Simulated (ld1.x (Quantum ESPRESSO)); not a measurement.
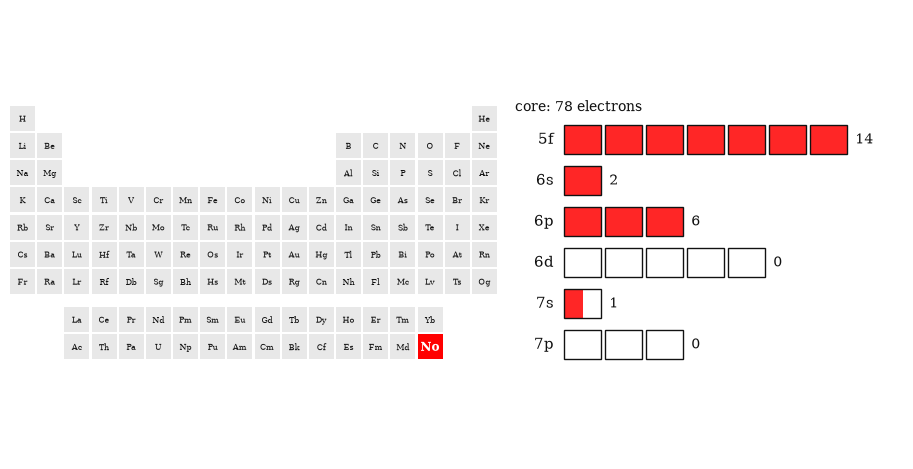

Left, the place of nobelium in the periodic table; right, the valence shells of the reference configuration: a box for each of the 2l + 1 orbitals, shaded by the share of the shell that is filled, with the electron count at the right.

Pseudopotential generation: No (part 1 of 2)

- system: nobelium (No, Z = 102), core [Xe] 4f14 5d10, reference valence 5f14 6s2 6p6 6d0 7s1 7p0 (an ion of charge +1), valence charge 24.
- method: TM potential, PBE, scalar-relativistic, made with ld1.x (Quantum ESPRESSO) 7.5

Input file:
```
 &input
   title='No', zed=102., rel=1, dft='PBE', iswitch=3,
   config='[Rn] 5f14 6d0 7s1 7p0',
   nld=4, rlderiv=3.20, eminld=-7.0, emaxld=5.0, deld=0.02
 /
 &inputp
   pseudotype=2, tm=.true., lloc=0,
   nlcc=.false.,
   file_pseudopw='No.UPF', file_wfcaegen='ae.wfc', file_wfcncgen='nc.wfc', file_beta='beta', file_chi='chi'
 /
4
6P  2  1   6.00   0.00  1.60  1.60  0.0
6D  3  2   0.00   0.00  2.95  2.95  0.0
5F  4  3  14.00   0.00  1.00  1.00  0.0
6S  1  0   2.00   0.00  1.15  1.15  0.0
 &test
   configts(1)='5f14 6s2 6p6 6d0 7s1 7p0'
 /
```

Input of the test run:
```
 &input
   title='No', zed=102., rel=1, dft='PBE', iswitch=2,
   config='[Rn] 5f14 6d0 7s1 7p0'
 /
 &test
   file_pseudo='No.UPF', nconf=8,
   configts(1)='5f14 6s2 6p6 6d0 7s1 7p0',
   configts(2)='5f14 6s2 6p6 6d0 7s2 7p0',
   configts(3)='5f14 6s2 6p6 6d0 7s0 7p0',
   configts(4)='5f13 6s2 6p6 6d0 7s0 7p0',
   configts(5)='5f14 6s2 6p6 6d0 7s0 7p1',
   configts(6)='5f12 6s2 6p6 6d0 7s0 7p0',
   configts(7)='5f14 6s2 6p6 6d0 7s0 7p2',
   configts(8)='5f14 6s2 6p6 6d0.5 7s1.5 7p0'
 /
```

Command:
```bash
ld1.x < No.in > No.out
```

Log:
```
     Program LD1 v.7.5
     --------------------------- All-electron run ----------------------------

     No
     scalar relativistic calculation

     atomic number is102.00
     dft =PBE   lsd =0 sic =0 latt =0  beta=0.20 tr2=1.0E-14
     Exchange-correlation= PBE
                           (   1   4   3   4   0   0   0)
     mesh =1299 r(mesh) =  99.48702 a.u. xmin = -7.00 dx = 0.01250
     1 Ry =  13.60569312 eV, c = 137.03599908

     n l     nl                  e(Ry)          e(Ha)          e(eV)
     1 0     1S 1( 2.00)    -11060.2358     -5530.1179   -150482.1742
     2 0     2S 1( 2.00)     -2155.1138     -1077.5569    -29321.8166
     2 1     2P 1( 6.00)     -1709.5943      -854.7971    -23260.2153
     3 0     3S 1( 2.00)      -561.4417      -280.7208     -7638.8033
     3 1     3P 1( 6.00)      -440.7901      -220.3950     -5997.2548
     4 0     4S 1( 2.00)      -151.4093       -75.7047     -2060.0291
     4 1     4P 1( 6.00)      -112.2556       -56.1278     -1527.3149
     3 2     3D 1(10.00)      -353.8051      -176.9025     -4813.7634
     5 0     5S 1( 2.00)       -35.3404       -17.6702      -480.8304
     5 1     5P 1( 6.00)       -22.7357       -11.3679      -309.3354
     4 2     4D 1(10.00)       -79.1003       -39.5501     -1076.2139
     6 0     6S 1( 2.00)        -5.2237        -2.6119       -71.0723
     5 2     5D 1(10.00)       -11.2831        -5.6415      -153.5144
     4 3     4F 1(14.00)       -46.0037       -23.0018      -625.9121
     6 1     6P 1( 6.00)        -2.3994        -1.1997       -32.6448
     5 3     5F 1(14.00)        -0.9410        -0.4705       -12.8028
     6 2     6D 1( 0.00)        -0.4398        -0.2199        -5.9835
     7 0     7S 1( 1.00)        -0.7198        -0.3599        -9.7928
     7 1     7P 1( 0.00)        -0.3790        -0.1895        -5.1564

     final scf error:  3.6E-15 reached in  26 iterations

     Etot =  -73184.469915 Ry,  -36592.234958 Ha, -995725.439036 eV

     Ekin =   91092.973608 Ry,   45546.486804 Ha, 1239383.044570 eV
     Encl = -189907.511574 Ry,  -94953.755787 Ha,-2583823.324232 eV
     Eh   =   26774.277800 Ry,   13387.138900 Ha,  364282.607338 eV
     Exc  =   -1144.209749 Ry,    -572.104874 Ha,  -15567.766713 eV

     normalization and overlap integrals

     s(1S/1S) =  1.000000  <r> =   0.0116  <r2> =    0.0002  r(max) =   0.0066
     s(2S/2S) =  1.000000  <r> =   0.0486  <r2> =    0.0028  r(max) =   0.0408
     s(2P/2P) =  1.000000  <r> =   0.0469  <r2> =    0.0027  r(max) =   0.0360
     s(3S/3S) =  1.000000  <r> =   0.1258  <r2> =    0.0182  r(max) =   0.1165
     s(3P/3P) =  1.000000  <r> =   0.1329  <r2> =    0.0205  r(max) =   0.1225
     s(4S/4S) =  1.000000  <r> =   0.2698  <r2> =    0.0821  r(max) =   0.2592
     s(4P/4P) =  1.000000  <r> =   0.2959  <r2> =    0.0994  r(max) =   0.2830
     s(3D/3D) =  1.000000  <r> =   0.1216  <r2> =    0.0173  r(max) =   0.1003
     s(5S/5S) =  1.000000  <r> =   0.5447  <r2> =    0.3316  r(max) =   0.5221
     s(5P/5P) =  1.000000  <r> =   0.6213  <r2> =    0.4332  r(max) =   0.5916
     s(4D/4D) =  1.000000  <r> =   0.3057  <r2> =    0.1073  r(max) =   0.2830
     s(6S/6S) =  1.000000  <r> =   1.2035  <r2> =    1.6209  r(max) =   1.0915
     s(5D/5D) =  1.000000  <r> =   0.7161  <r2> =    0.5825  r(max) =   0.6538
     s(4F/4F) =  1.000000  <r> =   0.2945  <r2> =    0.1006  r(max) =   0.2435
     s(6P/6P) =  1.000000  <r> =   1.5603  <r2> =    2.7553  r(max) =   1.3499
     s(5F/5F) =  1.000000  <r> =   1.0541  <r2> =    1.3847  r(max) =   0.7886
     s(6D/6D) =  1.000000  <r> =   3.0714  <r2> =   11.3720  r(max) =   2.1980
     s(7S/7S) =  1.000000  <r> =   3.4086  <r2> =   13.0902  r(max) =   2.9301
     s(7P/7P) =  1.000000  <r> =   4.9022  <r2> =   27.0376  r(max) =   4.2632

     ------------------------ End of All-electron run ------------------------

     --------------------- Generating NC pseudopotential ---------------------

      Generating local pot.: lloc=0, matching radius rcloc =   1.1500

      Wfc   6P  rcut= 1.608  Using Troullier-Martins method

      Wfc   6D  rcut= 2.930  Using Troullier-Martins method

      Wfc   5F  rcut= 1.000  Using Troullier-Martins method

     ------------------- End of pseudopotential generation -------------------

     --------------------------- All-electron run ----------------------------

     No
     scalar relativistic calculation

     atomic number is102.00
     dft =PBE   lsd =0 sic =0 latt =0  beta=0.20 tr2=1.0E-14
     Exchange-correlation= PBE
                           (   1   4   3   4   0   0   0)
     mesh =1299 r(mesh) =  99.48702 a.u. xmin = -7.00 dx = 0.01250
     1 Ry =  13.60569312 eV, c = 137.03599908

     n l     nl                  e(Ry)          e(Ha)          e(eV)
     1 0     1S 1( 2.00)    -11060.2358     -5530.1179   -150482.1742
     2 0     2S 1( 2.00)     -2155.1138     -1077.5569    -29321.8166
     2 1     2P 1( 6.00)     -1709.5943      -854.7971    -23260.2153
     3 0     3S 1( 2.00)      -561.4417      -280.7208     -7638.8033
     3 1     3P 1( 6.00)      -440.7901      -220.3950     -5997.2548
     4 0     4S 1( 2.00)      -151.4093       -75.7047     -2060.0291
     4 1     4P 1( 6.00)      -112.2556       -56.1278     -1527.3149
     3 2     3D 1(10.00)      -353.8051      -176.9025     -4813.7634
     5 0     5S 1( 2.00)       -35.3404       -17.6702      -480.8304
     5 1     5P 1( 6.00)       -22.7357       -11.3679      -309.3354
     4 2     4D 1(10.00)       -79.1003       -39.5501     -1076.2139
     6 0     6S 1( 2.00)        -5.2237        -2.6119       -71.0723
     5 2     5D 1(10.00)       -11.2831        -5.6415      -153.5144
     4 3     4F 1(14.00)       -46.0037       -23.0018      -625.9121
     6 1     6P 1( 6.00)        -2.3994        -1.1997       -32.6448
     5 3     5F 1(14.00)        -0.9410        -0.4705       -12.8028
     6 2     6D 1( 0.00)        -0.4398        -0.2199        -5.9835
     7 0     7S 1( 1.00)        -0.7198        -0.3599        -9.7928
     7 1     7P 1( 0.00)        -0.3790        -0.1895        -5.1564

     final scf error:  3.6E-15 reached in  26 iterations

     Etot =  -73184.469915 Ry,  -36592.234958 Ha, -995725.439036 eV

     Ekin =   91092.973608 Ry,   45546.486804 Ha, 1239383.044570 eV
     Encl = -189907.511574 Ry,  -94953.755787 Ha,-2583823.324232 eV
     Eh   =   26774.277800 Ry,   13387.138900 Ha,  364282.607338 eV
     Exc  =   -1144.209749 Ry,    -572.104874 Ha,  -15567.766713 eV

     normalization and overlap integrals

     s(1S/1S) =  1.000000  <r> =   0.0116  <r2> =    0.0002  r(max) =   0.0066
     s(2S/2S) =  1.000000  <r> =   0.0486  <r2> =    0.0028  r(max) =   0.0408
     s(2P/2P) =  1.000000  <r> =   0.0469  <r2> =    0.0027  r(max) =   0.0360
     s(3S/3S) =  1.000000  <r> =   0.1258  <r2> =    0.0182  r(max) =   0.1165
     s(3P/3P) =  1.000000  <r> =   0.1329  <r2> =    0.0205  r(max) =   0.1225
     s(4S/4S) =  1.000000  <r> =   0.2698  <r2> =    0.0821  r(max) =   0.2592
     s(4P/4P) =  1.000000  <r> =   0.2959  <r2> =    0.0994  r(max) =   0.2830
     s(3D/3D) =  1.000000  <r> =   0.1216  <r2> =    0.0173  r(max) =   0.1003
     s(5S/5S) =  1.000000  <r> =   0.5447  <r2> =    0.3316  r(max) =   0.5221
     s(5P/5P) =  1.000000  <r> =   0.6213  <r2> =    0.4332  r(max) =   0.5916
     s(4D/4D) =  1.000000  <r> =   0.3057  <r2> =    0.1073  r(max) =   0.2830
     s(6S/6S) =  1.000000  <r> =   1.2035  <r2> =    1.6209  r(max) =   1.0915
     s(5D/5D) =  1.000000  <r> =   0.7161  <r2> =    0.5825  r(max) =   0.6538
     s(4F/4F) =  1.000000  <r> =   0.2945  <r2> =    0.1006  r(max) =   0.2435
     s(6P/6P) =  1.000000  <r> =   1.5603  <r2> =    2.7553  r(max) =   1.3499
     s(5F/5F) =  1.000000  <r> =   1.0541  <r2> =    1.3847  r(max) =   0.7886
     s(6D/6D) =  1.000000  <r> =   3.0714  <r2> =   11.3720  r(max) =   2.1980
     s(7S/7S) =  1.000000  <r> =   3.4086  <r2> =   13.0902  r(max) =   2.9301
     s(7P/7P) =  1.000000  <r> =   4.9022  <r2> =   27.0376  r(max) =   4.2632

     ------------------------ End of All-electron run ------------------------

     Computing logarithmic derivative in   3.21812

       Warning: n=3, l=1 expected 1 nodes, found 0
       Setting wfc to zero for this iteration
       (This warning will only be printed once per wavefunction)

     Computing logarithmic derivative in   3.21812
     Computing the partial wave expansion
       no projector for channel:   0
     R is outside the sphere for l=    1 j= 0.00
     R is outside the sphere for l=    2 j= 0.00
     R is outside the sphere for l=    3 j= 0.00

     ---------------------- Testing the pseudopotential ----------------------

     No
     scalar relativistic calculation

     atomic number is102.00   valence charge is 24.00
     dft =PBE   lsd =0 sic =0 latt =0  beta=0.20 tr2=1.0E-14
     mesh =1299 r(mesh) =  99.48702 xmin = -7.00 dx = 0.01250

     n l     nl             e AE (Ry)        e PS (Ry)    De AE-PS (Ry)
     4 3     5F   1(14.00)       -0.94099       -0.94083       -0.00016
     1 0     6S   1( 2.00)       -5.22372       -5.22381        0.00009
     2 1     6P   1( 6.00)       -2.39935       -2.39937        0.00002
     3 2     6D   1( 0.00)       -0.43978       -0.43978       -0.00000
     2 0     7S   1( 1.00)       -0.71975       -0.72532        0.00557  !
     3 1     7P   1( 0.00)       -0.37899       -0.11370       -0.26529  !

     eps = 6.3E-15  iter = 16

     Etot =  -73184.469915 Ry,  -36592.234958 Ha, -995725.439036 eV
     Etotps =  -405.022115 Ry,    -202.511058 Ha,   -5510.606605 eV

     Ekin =     310.747480 Ry,     155.373740 Ha,    4227.934853 eV
     Encl =    -830.523139 Ry,    -415.261569 Ha,  -11299.842959 eV
     Ehrt =     377.189799 Ry,     188.594899 Ha,    5131.928650 eV
     Ecxc =     -35.793657 Ry,     -17.896828 Ha,    -486.997510 eV
     Epseu=    -226.642598 Ry,    -113.321299 Ha,   -3083.629640 eV

     ---------------------- End of pseudopotential test ----------------------
```

Output of the test run (extracts):
```
     ---------------------- Testing the pseudopotential ----------------------

     No
     scalar relativistic calculation

     atomic number is102.00   valence charge is 24.00
     dft =PBE   lsd =0 sic =0 latt =0  beta=0.20 tr2=1.0E-14
     mesh =1299 r(mesh) =  99.48702 xmin = -7.00 dx = 0.01250

     n l     nl             e AE (Ry)        e PS (Ry)    De AE-PS (Ry)
     4 3     5F   1(14.00)       -0.94099       -0.94083       -0.00016
     1 0     6S   1( 2.00)       -5.22372       -5.22381        0.00009
     2 1     6P   1( 6.00)       -2.39935       -2.39937        0.00002
     3 2     6D   1( 0.00)       -0.43978       -0.43978       -0.00000
     2 0     7S   1( 1.00)       -0.71975       -0.72532        0.00557  !
     3 1     7P   1( 0.00)       -0.37899       -0.11370       -0.26529  !

     eps = 9.8E-15  iter = 15

     Etot =  -73184.469915 Ry,  -36592.234958 Ha, -995725.439035 eV
     Etotps =  -405.022115 Ry,    -202.511057 Ha,   -5510.606601 eV

     Ekin =     310.747480 Ry,     155.373740 Ha,    4227.934858 eV
     Encl =    -830.523139 Ry,    -415.261569 Ha,  -11299.842957 eV
     Ehrt =     377.189799 Ry,     188.594899 Ha,    5131.928648 eV
     Ecxc =     -35.793657 Ry,     -17.896828 Ha,    -486.997509 eV
     Epseu=    -226.642598 Ry,    -113.321299 Ha,   -3083.629641 eV

     ---------------------- End of pseudopotential test ----------------------

     ---------------------- Testing the pseudopotential ----------------------

     No
     scalar relativistic calculation

     atomic number is102.00   valence charge is 24.00
     dft =PBE   lsd =0 sic =0 latt =0  beta=0.20 tr2=1.0E-14
     mesh =1299 r(mesh) =  99.48702 xmin = -7.00 dx = 0.01250

     n l     nl             e AE (Ry)        e PS (Ry)    De AE-PS (Ry)
     4 3     5F   1(14.00)       -0.42470       -0.42167       -0.00304
     1 0     6S   1( 2.00)       -4.70439       -4.70141       -0.00298
     2 1     6P   1( 6.00)       -1.88174       -1.87883       -0.00291
     3 2     6D   1( 0.00)       -0.01832       -0.01712       -0.00120
     2 0     7S   1( 2.00)       -0.30336       -0.30611        0.00274
     3 1     7P   1( 0.00)       -0.05794       -0.05794        0.00000

     eps = 4.0E-15  iter = 19

     Etot =  -73184.975892 Ry,  -36592.487946 Ha, -995732.323202 eV
     Etotps =  -405.532583 Ry,    -202.766291 Ha,   -5517.551873 eV
     dEtot_ae =      -0.505977 Ry
     dEtot_ps =      -0.510468 Ry,   Delta E=       0.004491 Ry

     Ekin =     310.462846 Ry,     155.231423 Ha,    4224.062214 eV
     Encl =    -843.051643 Ry,    -421.525822 Ha,  -11470.301943 eV
     Ehrt =     389.349990 Ry,     194.674995 Ha,    5297.376486 eV
     Ecxc =     -36.116666 Ry,     -18.058333 Ha,    -491.392271 eV
     Epseu=    -226.177111 Ry,    -113.088555 Ha,   -3077.296358 eV

     ---------------------- End of pseudopotential test ----------------------

     ---------------------- Testing the pseudopotential ----------------------

     No
     scalar relativistic calculation

     atomic number is102.00   valence charge is 24.00
     dft =PBE   lsd =0 sic =0 latt =0  beta=0.20 tr2=1.0E-14
     mesh =1299 r(mesh) =  99.48702 xmin = -7.00 dx = 0.01250

     n l     nl             e AE (Ry)        e PS (Ry)    De AE-PS (Ry)
     4 3     5F   1(14.00)       -1.53817       -1.54174        0.00357
     1 0     6S   1( 2.00)       -5.82529       -5.82924        0.00396
     2 1     6P   1( 6.00)       -2.99536       -2.99891        0.00355
     3 2     6D   1( 0.00)       -0.94815       -0.95049        0.00234
     2 0     7S   1( 0.00)       -1.18769       -1.19695        0.00926  !
     3 1     7P   1( 0.00)       -0.74325       -0.74669        0.00345

     eps = 9.3E-15  iter = 17

     Etot =  -73183.518782 Ry,  -36591.759391 Ha, -995712.498206 eV
     Etotps =  -404.063005 Ry,    -202.031502 Ha,   -5497.557246 eV
     dEtot_ae =       0.951133 Ry
     dEtot_ps =       0.959110 Ry,   Delta E=      -0.007976 Ry

     Ekin =     311.118974 Ry,     155.559487 Ha,    4232.989289 eV
     Encl =    -815.980834 Ry,    -407.990417 Ha,  -11101.984827 eV
     Ehrt =     363.635124 Ry,     181.817562 Ha,    4947.507903 eV
     Ecxc =     -35.441171 Ry,     -17.720585 Ha,    -482.201693 eV
     Epseu=    -227.395098 Ry,    -113.697549 Ha,   -3093.867918 eV

     ---------------------- End of pseudopotential test ----------------------

     ---------------------- Testing the pseudopotential ----------------------

     No
     scalar relativistic calculation

     atomic number is102.00   valence charge is 24.00
     dft =PBE   lsd =0 sic =0 latt =0  beta=0.20 tr2=1.0E-14
     mesh =1299 r(mesh) =  99.48702 xmin = -7.00 dx = 0.01250

     n l     nl             e AE (Ry)        e PS (Ry)    De AE-PS (Ry)
     4 3     5F   1(13.00)       -2.69602       -2.70576        0.00974  !
     1 0     6S   1( 2.00)       -6.94164       -6.94457        0.00293
     2 1     6P   1( 6.00)       -4.01448       -4.01524        0.00076
     3 2     6D   1( 0.00)       -1.73706       -1.73776        0.00070
     2 0     7S   1( 0.00)       -1.85494       -1.86948        0.01454  !
     3 1     7P   1( 0.00)       -1.27734       -1.28393        0.00658  !

     eps = 7.3E-15  iter = 16

     Etot =  -73181.408509 Ry,  -36590.704255 Ha, -995683.786483 eV
     Etotps =  -401.950052 Ry,    -200.975026 Ha,   -5468.809053 eV
     dEtot_ae =       3.061406 Ry
     dEtot_ps =       3.072063 Ry,   Delta E=      -0.010657 Ry

     Ekin =     302.392628 Ry,     151.196314 Ha,    4114.261297 eV
     Encl =    -788.244484 Ry,    -394.122242 Ha,  -10724.612556 eV
     Ehrt =     339.201136 Ry,     169.600568 Ha,    4615.066567 eV
     Ecxc =     -34.152083 Ry,     -17.076041 Ha,    -464.662760 eV
     Epseu=    -221.147249 Ry,    -110.573624 Ha,   -3008.861601 eV

     ---------------------- End of pseudopotential test ----------------------

     ---------------------- Testing the pseudopotential ----------------------

     No
     scalar relativistic calculation

     atomic number is102.00   valence charge is 24.00
     dft =PBE   lsd =0 sic =0 latt =0  beta=0.20 tr2=1.0E-14
     mesh =1299 r(mesh) =  99.48702 xmin = -7.00 dx = 0.01250

     n l     nl             e AE (Ry)        e PS (Ry)    De AE-PS (Ry)
     4 3     5F   1(14.00)       -1.08296       -0.00001       -1.08295  !
     1 0     6S   1( 2.00)       -5.36868       -4.28672       -1.08196  !
     2 1     6P   1( 6.00)       -2.54119       -1.57016       -0.97103  !
     3 2     6D   1( 0.00)       -0.54103       -0.16231       -0.37872  !
     2 0     7S   1( 0.00)       -0.80572       -0.25613       -0.54959  !
     3 1     7P   1( 1.00)       -0.45101       -0.00000       -0.45101  !

     eps = 1.9E+01  iter =201

     Etot =  -73184.122122 Ry,  -36592.061061 Ha, -995720.707073 eV
     Etotps =  -331.180335 Ry,    -165.590167 Ha,   -4505.938006 eV
     dEtot_ae =       0.347793 Ry
     dEtot_ps =      73.841780 Ry,   Delta E=     -73.493987 Ry

     Ekin =     343.141100 Ry,     171.570550 Ha,    4668.672502 eV
     Encl =    -769.738771 Ry,    -384.869386 Ha,  -10472.829506 eV
     Ehrt =     322.909397 Ry,     161.454699 Ha,    4393.406167 eV
     Ecxc =     -31.937749 Ry,     -15.968875 Ha,    -434.535217 eV
     Epseu=    -195.554312 Ry,     -97.777156 Ha,   -2660.651952 eV

     ---------------------- End of pseudopotential test ----------------------

     ---------------------- Testing the pseudopotential ----------------------

     No
     scalar relativistic calculation

     atomic number is102.00   valence charge is 24.00
     dft =PBE   lsd =0 sic =0 latt =0  beta=0.20 tr2=1.0E-14
     mesh =1299 r(mesh) =  99.48702 xmin = -7.00 dx = 0.01250

     n l     nl             e AE (Ry)        e PS (Ry)    De AE-PS (Ry)
     4 3     5F   1(12.00)       -3.96652       -3.98582        0.01930  !
     1 0     6S   1( 2.00)       -8.14876       -8.15170        0.00294
     2 1     6P   1( 6.00)       -5.11227       -5.11037       -0.00190
     3 2     6D   1( 0.00)       -2.62151       -2.62064       -0.00087
     2 0     7S   1( 0.00)       -2.58867       -2.61105        0.02237  !
     3 1     7P   1( 0.00)       -1.88596       -1.89829        0.01233  !

     eps = 6.5E-15  iter = 26

     Etot =  -73178.081891 Ry,  -36589.040945 Ha, -995638.525536 eV
     Etotps =  -398.612978 Ry,    -199.306489 Ha,   -5423.405851 eV
     dEtot_ae =       6.388024 Ry
     dEtot_ps =       6.409137 Ry,   Delta E=      -0.021113 Ry

     Ekin =     291.547456 Ry,     145.773728 Ha,    3966.705211 eV
     Encl =    -758.202646 Ry,    -379.101323 Ha,  -10315.872531 eV
     Ehrt =     313.770791 Ry,     156.885395 Ha,    4269.069087 eV
     Ecxc =     -32.697185 Ry,     -16.348592 Ha,    -444.867864 eV
     Epseu=    -213.031393 Ry,    -106.515696 Ha,   -2898.439754 eV

     ---------------------- End of pseudopotential test ----------------------
```

(Continued in part 2.) Outcome of the run: generated; the Bessel test doesn't meet the 6p level; ld1.x warns of wrong node counts.

Time and hardware: the calculation behind this took 4.1 s of wall time on one thread (processor not recorded).
